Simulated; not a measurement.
# Thickness series of a NbN/SiC/Mo junction, part 2 of 7

How fast does the current through NbN/SiC/Mo fall with each added layer? The lower electrode is NbN rock salt(001), the upper one Mo bcc(001); the barrier is SiC zinc blende(001) (Si and Si faces). In the first transport cell, after relaxation, the nearest pair of electrode and barrier is Nb–Si at 2.75 Å, at a slant, at the lower face and Mo–Si at 2.65 Å, at a slant, at the upper one. All share a net of side 3.111 Å, which strains the lower electrode by -0.5 %, the upper one by -1.2 % and the barrier by +0.4 %, against typed lattice constants near PBE's. The first steps treat the bulk electrodes alone.

PBE DFT, plane waves, PAW files (the session's first sound run).

So far. Step 2 (Layer spacing of the electrode, 4 atoms, electrode NbN …): Little changed from the start: no atom moved by 0.005 Å and no cell edge by 0.1 %.

### 4. Relaxation

System of this step: NbN/SiC/Mo. The cell holds 21 atoms: 4 N, 4 Nb, 5 Si, 4 C and 4 Mo. Its edges and angles: a = 3.111 Å, b = 3.111 Å, c = 40.044 Å, α = 90.0°, β = 90.0°, γ = 90.0°. Vacuum lies along c.

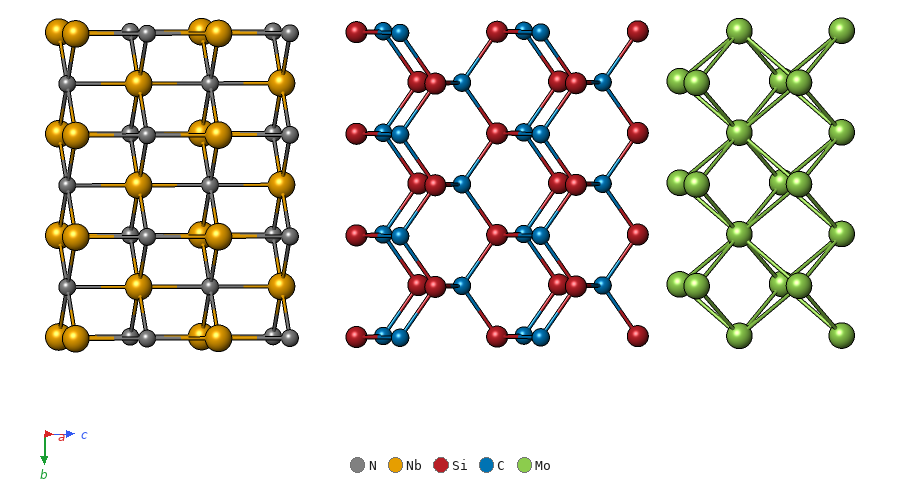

The cell of this step (nitrogen grey, niobium orange, silicon red, carbon blue, molybdenum green). 1×3×1 cells are drawn. Some periodic images of atoms are drawn too.

The starting distances are typed guesses, too rough for a quantity that is exponential in distance. A short slab in vacuum serves: only the barrier and the layers next to it are taken over, and later cells can add or drop layers in the barrier's middle. The dipole correction removes the field that unlike faces would set up across the vacuum.

Input file input.yaml:

```yaml
crystal:
  lattice:
    - [3.111, 0.0, 0.0]
    - [0.0, 3.111, 0.0]
    - [0.0, 0.0, 40.0435801606]
  atoms:
    - { symbol: "N", position: [0.5, 0.5, 0.1997823363] }
    - { symbol: Nb, position: [0.0, 0.0, 0.1997823363] }
    - { symbol: "N", position: [0.0, 0.0, 0.2551503517] }
    - { symbol: Nb, position: [0.5, 0.5, 0.2551503517] }
    - { symbol: "N", position: [0.5, 0.5, 0.3105183671] }
    - { symbol: Nb, position: [0.0, 0.0, 0.3105183671] }
    - { symbol: "N", position: [0.0, 0.0, 0.3658863825] }
    - { symbol: Nb, position: [0.5, 0.5, 0.3658863825] }
    - { symbol: Si, position: [0.5, 0.0, 0.4240275248] }
    - { symbol: C, position: [0.0, 0.0, 0.4512869951] }
    - { symbol: Si, position: [0.0, 0.5, 0.4785464653] }
    - { symbol: C, position: [0.5, 0.5, 0.5058059355] }
    - { symbol: Si, position: [0.5, 0.0, 0.5330654057] }
    - { symbol: C, position: [0.0, 0.0, 0.560324876] }
    - { symbol: Si, position: [0.0, 0.5, 0.5875843462] }
    - { symbol: C, position: [0.5, 0.5, 0.6148438164] }
    - { symbol: Si, position: [0.5, 0.0, 0.6421032867] }
    - { symbol: Mo, position: [0.0, 0.5, 0.6811985854] }
    - { symbol: Mo, position: [0.5, 0.0, 0.7208716115] }
    - { symbol: Mo, position: [0.0, 0.5, 0.7605446376] }
    - { symbol: Mo, position: [0.5, 0.0, 0.8002176637] }
kpoints:
  mp_grid: { grid: [8, 8, 1] }
scf:
  occupations: { method: fermi_dirac, width: 0.1 }
  max_iter: 150
hamiltonian:
  xc: pbe
efield:
  axis: 3
  dipole_correction: true
relax:
  f_tol: 0.04
  max_steps: 60
output:
  forces: true
```

Run with:

```bash
dft run input.yaml --threads 4 --pin off --max-ram 12288MiB --backend cpu --events-out ev --progress --plain --runs-dir out
```

Numbers of over 12 decimals in the logs are rounded to 6 here.

Output:

```text
[...]
Crystal: 21 atoms, lattice volume = 387.555 Å³
Basis set: ecut = 420 eV, 7661 PW (Γ), exchange–correlation on 48×48×540 points (8 copies of the dense FFT grid, shifted against one another)
Bands: 103, of which v1, the nominal top of the filled ones, is band 82 counted from 1 (81 counted from 0)
Symmetry: 4 space group operations
[...]
k-points: 25 of 64
[...]
SCF iter   1: F=—  HF=-43756.612394 eV  |F-HF|=—  |Δ(HF+E_count)|=         —  Δρ=6.73e-3  dr2=4.79e0  ethr=1.77e-3  p=-0.035 e·Å  D=-1.64e-2 V/Å  ΔV_dip=0.66 eV  dr2_dipole=4.71e-5  V_vac-E_F(+/−)=4.10/3.45 eV  ⟨swp⟩=9.1  Hψ=13165  notcnv=0
efield: sawtooth ramp at fractional position 0.9500 (placed from the atoms, in the widest stretch of the axis that holds none; the zero of the levels goes with the place), width 0.1000; the density the first Hamiltonian is built on has a dipole p = -0.035 e·Å; the dipole correction subtracts the counter field D = -1.64e-2 V/Å, which shifts the + side's vacuum level by +0.66 eV against the − side's; the planar-averaged density in the ramp window peaks in size at 1.3e-4 e/Å³
[...]
SCF iter   2: F=—  HF=-43756.522949 eV  |F-HF|=—  |Δ(HF+E_count)|=   8.94e-2  Δρ=3.53e-3  dr2=1.28e-1  ethr=1.77e-3  p=-0.038 e·Å  D=-1.76e-2 V/Å  ΔV_dip=0.71 eV  dr2_dipole=1.43e-2  V_vac-E_F(+/−)=3.96/3.25 eV  ⟨swp⟩=2.3  Hψ=3311  notcnv=0  defer=1
[...]
SCF iter   7: F=-43756.513353 eV  HF=-43756.513361 eV  |F-HF|=8.01e-6  |Δ(HF+E_count)|=   7.97e-7  Δρ=1.85e-5  dr2=8.77e-6  ethr=2.44e-8  p=-0.041 e·Å  D=-1.93e-2 V/Å  ΔV_dip=0.77 eV  dr2_dipole=1.88e-6  V_vac-E_F(+/−)=3.95/3.18 eV  ⟨swp⟩=4.7  Hψ=8151  notcnv=0
WARN: efield: at this solve's end the planar-averaged density reaches 3.39e-5 e/Å³ inside the ramp window [0.9250, 0.0750] (bound 1e-5 e/Å³); the window's nearer edge stands 5.00 Å from this solve's nearest atom along the axis. Its work functions, free energy, forces, stress, dipole, levels and responses can be off, and this figure does not tell by how much. A short vacuum, a low `basis.ecutwfc` or `basis.ecutrho_ratio` and negative occupations (`scf.occupations.method`) can put density there. See the manual's quickstart, § The vacuum guard
SCF 1 converged in 7 iterations: F = -43756.513353 eV  dr2 = 8.77e-6
[...]
relax step   1: F+E_penalty+E_count = -43756.51335339 eV  Δ(F+E_penalty+E_count) = +0.000e0 eV  max|allowed force component| = 2.301e0 eV/Å  Δτ_max = 0.0000 Å  (7 SCF iters, dr2 threshold 4.00e-5 eV, accepted)
[...]
SCF iter   1: F=—  HF=-43757.213550 eV  |F-HF|=—  |Δ(HF+E_count)|=         —  Δρ=1.07e-2  dr2=1.81e0  ethr=1.03e-3  p=-0.041 e·Å  D=-1.93e-2 V/Å  ΔV_dip=0.77 eV  dr2_dipole=8.02e-1  V_vac-E_F(+/−)=3.99/3.22 eV  ⟨swp⟩=1.4  Hψ=9463  notcnv=0  defer=1
efield: sawtooth ramp at fractional position 0.9500 (handed on by an earlier solve), width 0.1000; the density the first Hamiltonian is built on has a dipole p = -0.041 e·Å; the dipole correction subtracts the counter field D = -1.93e-2 V/Å, which shifts the + side's vacuum level by +0.77 eV against the − side's; the planar-averaged density in the ramp window peaks in size at 2.4e-5 e/Å³
[...]
SCF iter   2: F=—  HF=-43757.200324 eV  |F-HF|=—  |Δ(HF+E_count)|=   1.32e-2  Δρ=6.59e-3  dr2=5.37e-1  ethr=1.03e-3  p=-0.044 e·Å  D=-2.05e-2 V/Å  ΔV_dip=0.82 eV  dr2_dipole=4.75e-2  V_vac-E_F(+/−)=3.85/3.04 eV  ⟨swp⟩=2.9  Hψ=3900  notcnv=0  defer=2
[...]
SCF iter   6: F=-43757.152583 eV  HF=-43757.152614 eV  |F-HF|=3.11e-5  |Δ(HF+E_count)|=   5.01e-5  Δρ=6.16e-5  dr2=4.50e-5  ethr=6.10e-8  p=-0.050 e·Å  D=-2.35e-2 V/Å  ΔV_dip=0.94 eV  dr2_dipole=1.67e-6  V_vac-E_F(+/−)=3.86/2.91 eV  ⟨swp⟩=3.6  Hψ=10491  notcnv=0
[...]
SCF 2 converged in 6 iterations: F = -43757.152583 eV  dr2 = 4.50e-5
relax step   2: F+E_penalty+E_count = -43757.15258316 eV  Δ(F+E_penalty+E_count) = -6.392e-1 eV  max|allowed force component| = 1.085e0 eV/Å  Δτ_max = 0.1992 Å  (6 SCF iters, dr2 threshold 1.00e-4 eV, accepted)
[...]
SCF iter   6: F=-43757.302866 eV  HF=-43757.302926 eV  |F-HF|=5.95e-5  |Δ(HF+E_count)|=   3.96e-6  Δρ=5.46e-5  dr2=6.28e-5  ethr=4.48e-8  p=-0.030 e·Å  D=-1.40e-2 V/Å  ΔV_dip=0.56 eV  dr2_dipole=7.72e-6  V_vac-E_F(+/−)=3.83/3.27 eV  ⟨swp⟩=3.7  Hψ=10429  notcnv=0
[...]
SCF 3 converged in 6 iterations: F = -43757.302866 eV  dr2 = 6.28e-5
relax step   3: F+E_penalty+E_count = -43757.30286626 eV  Δ(F+E_penalty+E_count) = -1.503e-1 eV  max|allowed force component| = 7.826e-1 eV/Å  Δτ_max = 0.1434 Å  (6 SCF iters, dr2 threshold 7.35e-5 eV, accepted)
[...]
relax step   4: F+E_penalty+E_count = -43757.32187575 eV  Δ(F+E_penalty+E_count) = -1.901e-2 eV  max|allowed force component| = 3.164e-1 eV/Å  Δτ_max = 0.0431 Å  (6 SCF iters, dr2 threshold 1.00e-4 eV, accepted)
[...]
relax step   5: F+E_penalty+E_count = -43757.33094304 eV  Δ(F+E_penalty+E_count) = -9.067e-3 eV  max|allowed force component| = 1.244e-1 eV/Å  Δτ_max = 0.0498 Å  (6 SCF iters, dr2 threshold 1.64e-5 eV, accepted)
[...]
relax step   6: F+E_penalty+E_count = -43757.33362479 eV  Δ(F+E_penalty+E_count) = -2.682e-3 eV  max|allowed force component| = 2.773e-2 eV/Å  Δτ_max = 0.0181 Å  (6 SCF iters, dr2 threshold 2.39e-6 eV, accepted)
[...]
SCF iter   4: F=-43757.333625 eV  HF=-43757.333625 eV  |F-HF|=2.30e-8  |Δ(HF+E_count)|=   9.74e-9  Δρ=1.91e-6  dr2=3.30e-8  ethr=6.10e-11  p=-0.036 e·Å  D=-1.69e-2 V/Å  ΔV_dip=0.68 eV  dr2_dipole=6.16e-10  V_vac-E_F(+/−)=3.85/3.17 eV  ⟨swp⟩=3.1  Hψ=9146  notcnv=0
[...]
SCF 7 converged in 4 iterations: F = -43757.333625 eV  dr2 = 3.30e-8
relax step   7: F+E_penalty+E_count = -43757.33362517 eV  Δ(F+E_penalty+E_count) = -3.763e-7 eV  max|allowed force component| = 2.775e-2 eV/Å  Δτ_max = 0.0000 Å  (4 SCF iters, accepted)
SCF converged after 4 iterations
Free energy (F): -43757.333625 eV
[...]
Internal energy: -43757.075553 eV  (E = F + TS)
E sigma→0 (E₀):  -43757.204589 eV
Entropy (-TS):   -0.258073 eV (-12.289 meV/atom)
Fermi energy:    9.265569 eV
Dipole field:    D = -0.016883 V/Å  (p = -0.036159 e·Å, saw-weighted, corrected)
Work function:   Φ+ = 3.8473 eV   Φ− = 3.1714 eV
Levels:          The Fermi level and band energies are counted from a zero that moves with the ramp; work functions are not
Vacuum region:   at the solve's end the planar-averaged density reaches 1.20e-5 e/Å³ inside the ramp window [0.9250, 0.0750] (bound 1e-5 e/Å³)
[...]
--- Forces (eV/Å), atoms counted from 1 ---
  atom   1  N      0.00000000     0.00000000     0.00671902
  atom   2  Nb     0.00000000     0.00000000     0.00047997
  atom   3  N      0.00000000     0.00000000     0.01640855
  atom   4  Nb     0.00000000     0.00000000     0.00064237
  atom   5  N      0.00000000     0.00000000    -0.02774762
  atom   6  Nb     0.00000000     0.00000000     0.00118101
  atom   7  N      0.00000000     0.00000000    -0.01025295
  atom   8  Nb     0.00000000     0.00000000    -0.00012230
  atom   9  Si     0.00000000     0.00000000     0.00036953
  atom  10  C      0.00000000     0.00000000     0.00695177
  atom  11  Si     0.00000000     0.00000000     0.00403726
  atom  12  C      0.00000000     0.00000000    -0.00409022
  atom  13  Si     0.00000000     0.00000000     0.00457508
  atom  14  C      0.00000000     0.00000000    -0.00159042
  atom  15  Si     0.00000000     0.00000000    -0.00112830
  atom  16  C      0.00000000     0.00000000     0.00106910
  atom  17  Si     0.00000000     0.00000000     0.00168758
  atom  18  Mo     0.00000000     0.00000000    -0.00227405
  atom  19  Mo     0.00000000     0.00000000    -0.00555798
  atom  20  Mo     0.00000000     0.00000000     0.00385500
  atom  21  Mo     0.00000000     0.00000000     0.00482656
  max |Σ_I F_I| component: 3.90e-5 eV/Å
--- Relaxed structure (7 steps of the walk, 7 accepted, 0 SCFs on fresh bases) ---
  F+E_penalty+E_count = -43757.33362517 eV   max|allowed force component| = 2.775e-2 eV/Å
  atoms:
    - { symbol: N, position: [0.5, 0.5, 0.193458] }
    - { symbol: Nb, position: [0.0, 0.0, 0.201900] }
    - { symbol: N, position: [0.0, 0.0, 0.254403] }
    - { symbol: Nb, position: [0.5, 0.5, 0.251720] }
    - { symbol: N, position: [0.5, 0.5, 0.308576] }
    - { symbol: Nb, position: [0.0, 0.0, 0.311946] }
    - { symbol: N, position: [0.0, 0.0, 0.364163] }
    - { symbol: Nb, position: [0.5, 0.5, 0.368648] }
    - { symbol: Si, position: [0.5, 0.0, 0.425161] }
    - { symbol: C, position: [0.0, 0.0, 0.452470] }
    - { symbol: Si, position: [0.0, 0.5, 0.479572] }
    - { symbol: C, position: [0.5, 0.5, 0.506875] }
    - { symbol: Si, position: [0.5, 0.0, 0.534087] }
    - { symbol: C, position: [0.0, 0.0, 0.561384] }
    - { symbol: Si, position: [0.0, 0.5, 0.588485] }
    - { symbol: C, position: [0.5, 0.5, 0.615805] }
    - { symbol: Si, position: [0.5, 0.0, 0.645198] }
    - { symbol: Mo, position: [0.0, 0.5, 0.682207] }
    - { symbol: Mo, position: [0.5, 0.0, 0.720009] }
    - { symbol: Mo, position: [0.0, 0.5, 0.761201] }
    - { symbol: Mo, position: [0.5, 0.0, 0.795829] }
```

Elapsed: 2.9 min, on 4 threads of Arm Neoverse V1, shared host; peak memory 1.6 GiB; 11 min of CPU time.

Step by step:

```csv
step,energy less that of the first step (eV),largest force component (eV/Å)
1,0.0000,2.3012
2,-0.6392,1.0848
3,-0.7895,0.7826
4,-0.8085,0.3164
5,-0.8176,0.1244
6,-0.8203,0.0277
7,-0.8203,0.0277
```

Forces are held to the 4 operations that the run works with; a distortion that breaks them can't arise in this run.

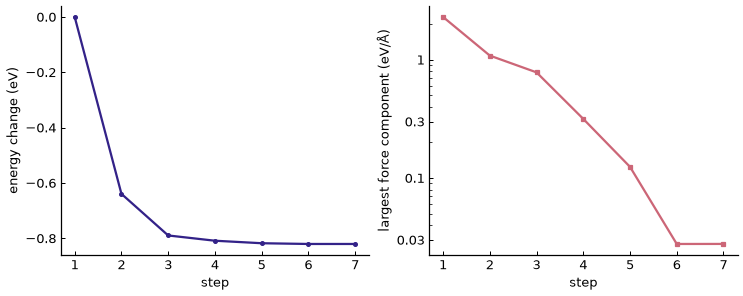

Energy and largest force along the relaxation.

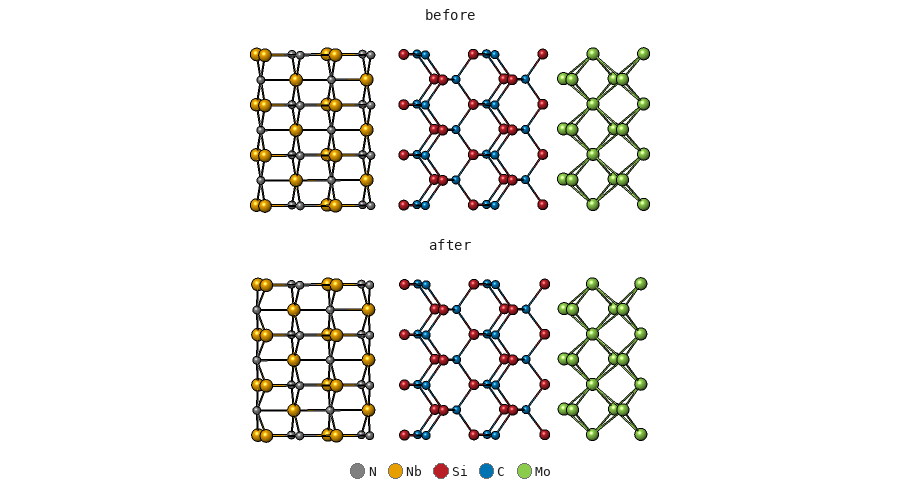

Before and after, at one scale.

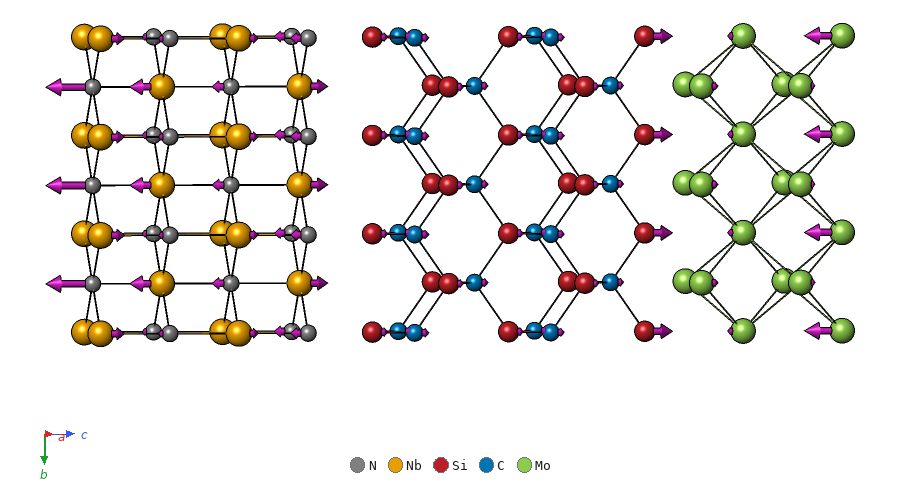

Displacements in the relaxation, exaggerated; the longest in the cell stands for 0.25 Å. 1×3×1 cells are drawn. Some periodic images of atoms are drawn too.

The atoms that moved most (Å):

```csv
atom,dx,dy,dz,length
N1,0.000,0.000,-0.253,0.253
Mo21,0.000,0.000,-0.176,0.176
Nb4,0.000,0.000,-0.137,0.137
Si17,0.000,0.000,0.124,0.124
Nb8,0.000,0.000,0.111,0.111
Nb2,0.000,0.000,0.085,0.085
N5,0.000,0.000,-0.078,0.078
N7,0.000,0.000,-0.069,0.069
```

Numbers from this step:

| Item | Value |
| --- | --- |
| free energy | -43757.3336 eV |
| Fermi energy | 9.266 eV |

The largest force component on a free atom ends at 0.028 eV/Å. At one or more of this run's solves the program warned of density in the dipole ramp over its bound, where dipole, forces and levels can be off.

(Continued in part 3 of 7.)

[Logs are printed without paths, hosts, clocks, repeated set-up lines and the standing remarks that a program may print on its own settings, such as how far it seeks lower states.]

[Hosts, paths, dates, database ids (printed as entryN), source tags and the programs' standing remarks are cut or masked in the printed files.]
